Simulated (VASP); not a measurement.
# CdS(110): electron bands

CdS(110) as a slab 17 Å thick, with a = 4.115 Å and b = 5.820 Å in the plane. The plot shows bands calculated in VASP with the PBEsol functional (a plane-wave cutoff of 320 eV and 6 × 4 × 1 k-points). Dots are the computed points. Zero is the top of the valence band.

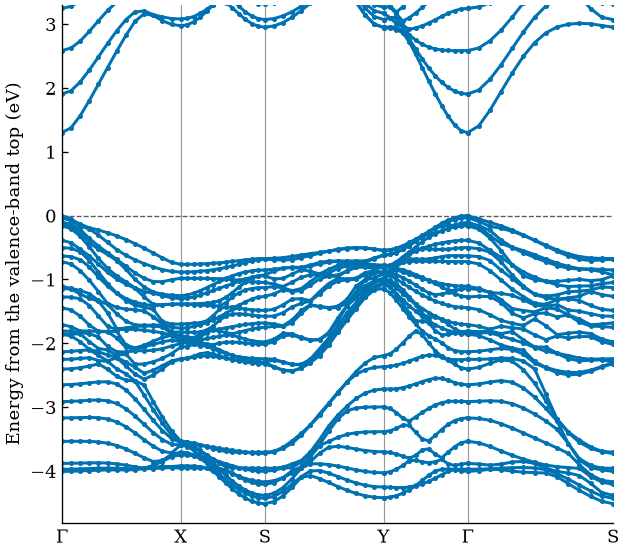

## Exercises

1. Where on the path does the valence band peak?
2. Where does the lowest empty state lie?
3. Is the gap on this path direct, and how large is it?

## Answers

1. At Γ.
2. At Γ.
3. Direct, 1.30 eV.

A slab this thin needn't have the gap of the bulk. Spin–orbit coupling isn't included.

Measured cost: 3.4 min on 4 MPI ranks of Intel Xeon 6975P-C (Granite Rapids), shared host (VASP, SCF and bands, PBEsol, CdS, 18 atoms, k-mesh 6×4×1, cutoff 320 eV).
